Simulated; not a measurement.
## Two runs on Al₄As₄CO

System: Al₄As₄CO (slab, 10 atoms in the cell).
Method of the first run: DFT PBE+D3(BJ), scalar-relativistic, plane waves, PAW, PAW set soft_1, no spin polarisation.

Text and figures count atoms from 1; the logs count them from 0 in places.

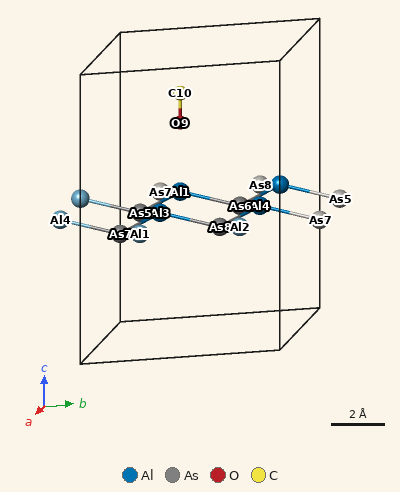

Fig. 1: The structure as given in the input (ball-and-stick view of the cell of the calculation, with the vacuum cut short, seen slightly off an axis; neighbours outside the cell are drawn fainter; atoms are numbered from 1 in the order of the input).

**Input file, the first run**
```yaml
crystal:
  lattice:
    - [8.0763276795, 0.0, 0.0]
    - [-4.0381638397, 6.9943049397, 0.0]
    - [0.0, 0.0, 19.2086386124]
  atoms:
    - { symbol: Al, position: [0.1666666667, 0.3333333333, 0.2321163255] }
    - { symbol: Al, position: [0.1666666667, 0.8333333333, 0.2321163255] }
    - { symbol: Al, position: [0.6666666667, 0.3333333333, 0.2321163255] }
    - { symbol: Al, position: [0.6666666667, 0.8333333333, 0.2321163255] }
    - { symbol: As, position: [0.3333333333, 0.1666666667, 0.2082396405] }
    - { symbol: As, position: [0.3333333333, 0.6666666667, 0.2082396405] }
    - { symbol: As, position: [0.8333333333, 0.1666666667, 0.2082396405] }
    - { symbol: As, position: [0.8333333333, 0.6666666667, 0.2082396405] }
    - { symbol: O, position: [0.1666666667, 0.3333333333, 0.3726780829] }
    - { symbol: C, position: [0.1666666667, 0.3333333333, 0.4325469795] }
basis:
  ecutwfc: 420
kpoints:
  mp_grid: { grid: [6, 6, 1] }
hamiltonian:
  xc: pbe
  pseudopotentials: { kind: paw, paw: { folder: soft_1 } }
  dispersion: d3bj
scf:
  occupations: { method: gaussian, width: 0.05 }
output:
  forces: true
  eigenvalues: true
efield:
  axis: 3
  dipole_correction: true
  ramp_width: 0.04
```

Launched with:
```bash
dft run input.yaml --threads 1 --pin off --max-ram 3072MiB --backend cpu --events-out ev --progress --plain --runs-dir out
```

Hardware: 1 thread of Intel Xeon @ 2.90GHz (Ice Lake), 32 GiB of memory available, shared host.

**Output, shortened to warnings, some set-up lines, iterations and results (the first run)**
```
Basis set: ecut = 420 eV, 21227 PW (Γ), exchange–correlation on 108×108×270 points (8 copies of the dense FFT grid, shifted against one another)
Symmetry: 6 space group operations
k-points: 7 of 36 (time reversal used)
Initial density: superposition of atomic densities (neutral atoms: chi_scale 0, normalization atom)
[...]
SCF iter   1: F=—  HF=-22394.777543 eV  |F-HF|=—  |Δ(HF+E_count)|=         —  Δρ=2.52e-2  dr2=9.22e0  ethr=3.10e-3  p=-0.000 e·Å  D=-3.59e-7 V/Å  ΔV_dip=0.00 eV  …
SCF iter   2: F=—  HF=-22392.628728 eV  |F-HF|=—  |Δ(HF+E_count)|=    2.15e0  Δρ=1.31e-2  dr2=1.88e0  ethr=3.10e-3  p=0.560 e·Å  D=9.34e-2 V/Å  ΔV_dip=-1.79 eV  …
SCF iter   3: F=—  HF=-22392.322419 eV  |F-HF|=—  |Δ(HF+E_count)|=   3.06e-1  Δρ=8.12e-3  dr2=7.85e-1  ethr=2.29e-3  p=0.175 e·Å  D=2.92e-2 V/Å  ΔV_dip=-0.56 eV  …
SCF iter   4: F=—  HF=-22392.171364 eV  |F-HF|=—  |Δ(HF+E_count)|=   1.51e-1  Δρ=2.67e-3  dr2=6.23e-2  ethr=9.57e-4  p=0.303 e·Å  D=5.05e-2 V/Å  ΔV_dip=-0.97 eV  …
SCF iter   5: F=—  HF=-22392.164565 eV  |F-HF|=—  |Δ(HF+E_count)|=   6.80e-3  Δρ=8.12e-4  dr2=8.68e-3  ethr=7.60e-5  p=0.328 e·Å  D=5.46e-2 V/Å  ΔV_dip=-1.05 eV  …
SCF iter   6: F=—  HF=-22392.164680 eV  |F-HF|=—  |Δ(HF+E_count)|=   1.15e-4  Δρ=2.25e-4  dr2=5.11e-4  ethr=1.06e-5  p=0.318 e·Å  D=5.31e-2 V/Å  ΔV_dip=-1.02 eV  …
SCF iter   7: F=—  HF=-22392.164974 eV  |F-HF|=—  |Δ(HF+E_count)|=   2.93e-4  Δρ=8.30e-5  dr2=6.49e-5  ethr=6.23e-7  p=0.321 e·Å  D=5.35e-2 V/Å  ΔV_dip=-1.03 eV  …
SCF iter   8: F=—  HF=-22392.165030 eV  |F-HF|=—  |Δ(HF+E_count)|=   5.65e-5  Δρ=1.60e-5  dr2=6.31e-6  ethr=7.92e-8  p=0.321 e·Å  D=5.36e-2 V/Å  ΔV_dip=-1.03 eV  …
SCF iter   9: F=—  HF=-22392.165031 eV  |F-HF|=—  |Δ(HF+E_count)|=   1.26e-6  Δρ=6.10e-6  dr2=6.53e-7  ethr=7.69e-9  p=0.321 e·Å  D=5.35e-2 V/Å  ΔV_dip=-1.03 eV  …
SCF iter  10: F=-22392.165032 eV  HF=-22392.165032 eV  |F-HF|=5.68e-8  |Δ(HF+E_count)|=   3.26e-7  Δρ=1.84e-6  dr2=3.68e-8  ethr=1.22e-10  p=0.321 e·Å  D=5.35e-2 V/Å  …
SCF 1 converged in 10 iterations: F = -22392.165032 eV  dr2 = 3.68e-8
SCF converged after 10 iterations
Free energy (F): -22392.165032 eV
Harris-Foulkes:  -22392.165032 eV  (|F-HF|=5.68e-8)
Internal energy: -22392.165032 eV  (E = F + TS)
E sigma→0 (E₀):  -22392.165032 eV
Fermi energy:    -2.037613 eV
Dipole field:    D = 0.053524 V/Å  (p = 0.320956 e·Å, saw-weighted, corrected)
Work function:   Φ+ = 3.6961 eV   Φ− = 4.7242 eV
Levels:          The Fermi level and band energies are counted from a zero that moves with the ramp; work functions are not
--- Per-component energies (eV) ---
  E_band       = -1851.301745
  E_kinetic    = 717.373007
  E_local      = -33275.830766  (includes V_loc(G=0)·N_el)
  E_nonlocal   = -1452.984765
  E_hartree    = 16606.612785
  E_xc         = -540.839993
  E_vxc        = -546.649189  (∫ρ·V_xc dr)
  E_paw        = -10193.625866  (= ΣΔE_a)
  E_vpaw       = -513.661889  (= ΣTr[D̂ρ^β])
  E_aug_tail   = 0.000745  (compensation charges beyond the density's cutoff)
  E_efield     = 0.008589  (sawtooth field / dipole correction)
  E_vefield    = 7.241047  (∫n·V_field dr)
  E_ewald      = 5748.287829
  E_disp       = -1.166597  (pairwise vdW)
  E_smearing   = -0.000000  (= −TS)
  E_closure    = -0.000000  (closes the sum)
  Σ components = -22392.165032   (vs F -22392.165032, Δ=0.00e0)
--- Forces (eV/Å), atoms counted from 1 ---
  atom   1  Al    -0.00000000     0.00000000    -0.06427342
  atom   2  Al     0.02194823     0.01267182    -0.02676453
  atom   3  Al    -0.00000000    -0.02534363    -0.02676453
  atom   4  Al    -0.02194823     0.01267182    -0.02676453
  atom   5  As     0.02164634    -0.01249752    -0.01129674
  atom   6  As     0.00000000     0.02499505    -0.01129674
  atom   7  As    -0.02164634    -0.01249752    -0.01129674
  atom   8  As     0.00000000    -0.00000000     0.02632760
  atom   9  O      0.00000000    -0.00000000     1.50468310
  atom  10  C     -0.00000000     0.00000000    -1.35255375
  max |Σ_I F_I| component: 2.67e-7 eV/Å
```

For the second run the input was changed thus:
```diff
-    - { symbol: O, position: [0.1666666667, 0.3333333333, 0.3726780829] }
-    - { symbol: C, position: [0.1666666667, 0.3333333333, 0.4325469795] }
+    - { symbol: O, position: [0.1666666667, 0.4166666667, 0.3726780829] }
+    - { symbol: C, position: [0.1666666667, 0.4166666667, 0.4325469795] }
```

Predict how the results change.

With the same functional and potentials, the second run lies 2.1 meV per atom higher. The largest force goes from 1.505 to 1.574 eV/Å. The work function goes from 3.70 to 3.75 eV. The number of SCF iterations is the same. The irreducible k-points go from 7 to 20. On the same kind of shared host the second run took about 2.3 times as long.

**Output, shortened to warnings, some set-up lines, iterations and results (the second run)**
```
Basis set: ecut = 420 eV, 21227 PW (Γ), exchange–correlation on 108×108×270 points (8 copies of the dense FFT grid, shifted against one another)
Symmetry: 1 space group operations
k-points: 20 of 36 (time reversal used)
Initial density: superposition of atomic densities (neutral atoms: chi_scale 0, normalization atom)
[...]
SCF iter   1: F=—  HF=-22394.761094 eV  |F-HF|=—  |Δ(HF+E_count)|=         —  Δρ=2.52e-2  dr2=9.25e0  ethr=3.10e-3  p=-0.000 e·Å  D=-3.59e-7 V/Å  ΔV_dip=0.00 eV  …
SCF iter   2: F=—  HF=-22392.610021 eV  |F-HF|=—  |Δ(HF+E_count)|=    2.15e0  Δρ=1.32e-2  dr2=1.89e0  ethr=3.10e-3  p=0.550 e·Å  D=9.18e-2 V/Å  ΔV_dip=-1.76 eV  …
SCF iter   3: F=—  HF=-22392.302333 eV  |F-HF|=—  |Δ(HF+E_count)|=   3.08e-1  Δρ=8.16e-3  dr2=7.91e-1  ethr=2.30e-3  p=0.163 e·Å  D=2.71e-2 V/Å  ΔV_dip=-0.52 eV  …
SCF iter   4: F=—  HF=-22392.150230 eV  |F-HF|=—  |Δ(HF+E_count)|=   1.52e-1  Δρ=2.66e-3  dr2=6.19e-2  ethr=9.64e-4  p=0.287 e·Å  D=4.78e-2 V/Å  ΔV_dip=-0.92 eV  …
SCF iter   5: F=—  HF=-22392.143493 eV  |F-HF|=—  |Δ(HF+E_count)|=   6.74e-3  Δρ=8.13e-4  dr2=8.68e-3  ethr=7.55e-5  p=0.311 e·Å  D=5.19e-2 V/Å  ΔV_dip=-1.00 eV  …
SCF iter   6: F=—  HF=-22392.143587 eV  |F-HF|=—  |Δ(HF+E_count)|=   9.43e-5  Δρ=2.25e-4  dr2=5.09e-4  ethr=1.06e-5  p=0.302 e·Å  D=5.04e-2 V/Å  ΔV_dip=-0.97 eV  …
SCF iter   7: F=—  HF=-22392.143875 eV  |F-HF|=—  |Δ(HF+E_count)|=   2.88e-4  Δρ=8.37e-5  dr2=6.59e-5  ethr=6.21e-7  p=0.305 e·Å  D=5.08e-2 V/Å  ΔV_dip=-0.98 eV  …
SCF iter   8: F=—  HF=-22392.143932 eV  |F-HF|=—  |Δ(HF+E_count)|=   5.69e-5  Δρ=1.55e-5  dr2=5.96e-6  ethr=8.03e-8  p=0.305 e·Å  D=5.09e-2 V/Å  ΔV_dip=-0.98 eV  …
SCF iter   9: F=—  HF=-22392.143933 eV  |F-HF|=—  |Δ(HF+E_count)|=   1.14e-6  Δρ=5.99e-6  dr2=6.91e-7  ethr=7.27e-9  p=0.305 e·Å  D=5.09e-2 V/Å  ΔV_dip=-0.98 eV  …
SCF iter  10: F=-22392.143934 eV  HF=-22392.143934 eV  |F-HF|=5.34e-8  |Δ(HF+E_count)|=   2.75e-7  Δρ=1.80e-6  dr2=3.49e-8  ethr=1.22e-10  p=0.305 e·Å  D=5.09e-2 V/Å  …
SCF 1 converged in 10 iterations: F = -22392.143934 eV  dr2 = 3.49e-8
SCF converged after 10 iterations
Free energy (F): -22392.143934 eV
Harris-Foulkes:  -22392.143934 eV  (|F-HF|=5.34e-8)
Internal energy: -22392.143934 eV  (E = F + TS)
E sigma→0 (E₀):  -22392.143934 eV
Fermi energy:    -2.059497 eV
Dipole field:    D = 0.050869 V/Å  (p = 0.305034 e·Å, saw-weighted, corrected)
Work function:   Φ+ = 3.7456 eV   Φ− = 4.7228 eV
Levels:          The Fermi level and band energies are counted from a zero that moves with the ramp; work functions are not
--- Per-component energies (eV) ---
  E_band       = -1852.085023
  E_kinetic    = 717.413953
  E_local      = -33275.412220  (includes V_loc(G=0)·N_el)
  E_nonlocal   = -1452.987309
  E_hartree    = 16606.157824
  E_xc         = -540.839575
  E_vxc        = -546.643843  (∫ρ·V_xc dr)
  E_paw        = -10193.610623  (= ΣΔE_a)
  E_vpaw       = -513.638385  (= ΣTr[D̂ρ^β])
  E_aug_tail   = 0.000744  (compensation charges beyond the density's cutoff)
  E_efield     = 0.007758  (sawtooth field / dipole correction)
  E_vefield    = 6.881038  (∫n·V_field dr)
  E_ewald      = 5748.292853
  E_disp       = -1.167339  (pairwise vdW)
  E_smearing   = -0.000000  (= −TS)
  E_closure    = -0.000000  (closes the sum)
  Σ components = -22392.143934   (vs F -22392.143934, Δ=0.00e0)
--- Forces (eV/Å), atoms counted from 1 ---
  atom   1  Al    -0.00452212     0.01449224    -0.08565453
  atom   2  Al     0.04650856    -0.02449411    -0.02885288
  atom   3  Al     0.01541069    -0.00744183    -0.01802346
  atom   4  Al    -0.05379410    -0.00774174    -0.03506966
  atom   5  As    -0.01197428     0.01082744     0.02235892
  atom   6  As     0.01695348     0.08732185    -0.08689882
  atom   7  As    -0.00898012    -0.00719938    -0.00189841
  atom   8  As     0.00458583    -0.00206374     0.02573775
  atom   9  O     -0.00428386    -0.08490302     1.57128723
  atom  10  C      0.00009721     0.02120501    -1.36297965
  max |Σ_I F_I| component: 6.49e-6 eV/Å
```

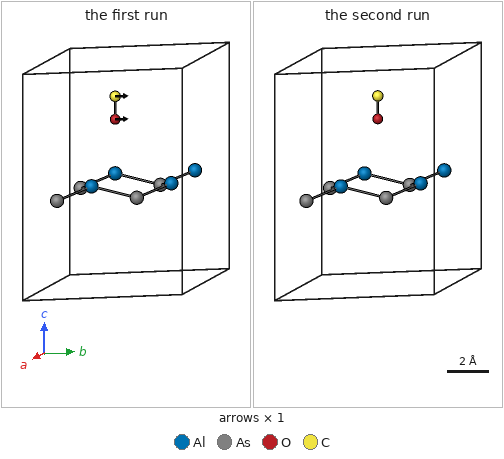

Fig. 2: The two input geometries at one scale (ball-and-stick view of the cell of the calculation, with the vacuum cut short, seen slightly off an axis). The black arrows on the first give the shifts of the atoms relative to the cell, at true length. The largest moves, 0.67 Å, are those of O and C atoms. By element the largest moves are O 0.67 Å, C 0.67 Å. As and Al stay in place. The cell doesn't change.

**The two runs side by side**

| quantity | the first run | the second run |
| --- | --- | --- |
| outcome | converged | converged |
| free energy per atom (eV) | −2239.2165 | −2239.2144 |
| gap on the mesh (eV) | 1.82 | 1.81 |
| work function (eV) | 3.70 | 3.75 |
| largest force (eV/Å) | 1.505 | 1.574 |
| SCF iterations | 10 | 10 |
| irreducible k-points | 7 | 20 |
| plane waves at Γ | 21227 | 21227 |
| wall time (shared host) | 60 s | 2.2 min |
